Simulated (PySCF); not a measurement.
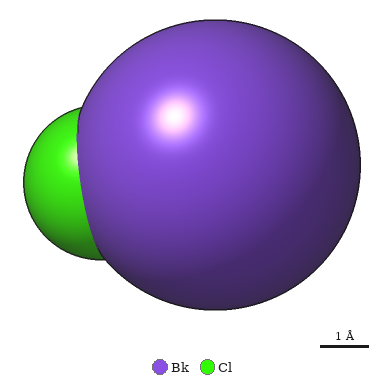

A diatomic species, drawn at its SCS-MP2/jorge-TZP-DKH (UHF) bond length. Charge 0, septet. Singly occupied orbitals: π↑↑ φ↑↑ σ↑ δ↑. Program: PySCF 2.14.0; spin-free X2C-1e, Gaussian nucleus.

Give the equilibrium distance, the harmonic wavenumber and the dissociation energy to ground-configuration atoms with HF/jorge-TZP-DKH (UHF); PBE0/jorge-TZP-DKH (UKS); PW91/jorge-TZP-DKH (UKS); SCS-MP2/jorge-TZP-DKH (UHF); r2SCAN/jorge-TZP-DKH (UKS); r2SCAN0/jorge-TZP-DKH (UKS).

The species is BkCl.

```csv
level,r_e (Å),ω_e (cm⁻¹),D_e (eV)
HF/jorge-TZP-DKH (UHF),2.542,308,6.58
PBE0/jorge-TZP-DKH (UKS),2.457,326,5.89
PW91/jorge-TZP-DKH (UKS),2.462,321,5.93
SCS-MP2/jorge-TZP-DKH (UHF),2.473,327,5.73
r2SCAN/jorge-TZP-DKH (UKS),2.464,325,6.09
r2SCAN0/jorge-TZP-DKH (UKS),2.456,329,5.99
```

The run warned: occupation changed along the curve.
